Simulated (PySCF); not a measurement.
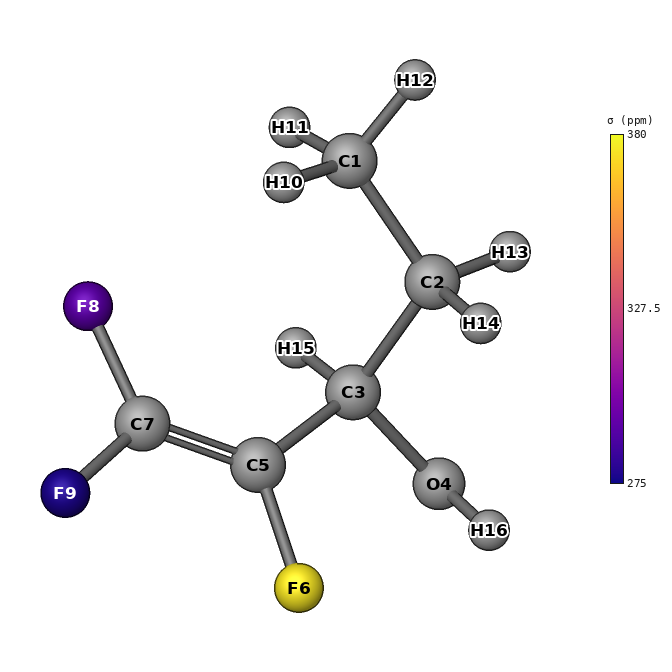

Atoms are coloured by their isotropic NMR shieldings (F only, the others grey). Geometry: an image of a reaction path computed with GFN2-xTB, not a minimum. Level of theory: GIAO PBE0/pcSseg-1 NMR shielding, non-relativistic, gas phase (PySCF 2.14.0).

Give the isotropic NMR shieldings of the F atoms atom by atom.

```json
{"atom": "F6", "σ (ppm)": "375.4"}
{"atom": "F8", "σ (ppm)": "292.2"}
{"atom": "F9", "σ (ppm)": "277.6"}
```

Run time: the PBE0/pcSseg-1 NMR shielding run behind this (16 atoms in its input) took 24 s (wall time) on one thread of Intel Xeon Platinum 8581C, with a peak memory of 0.86 GiB. The host was shared, so the time is rough.
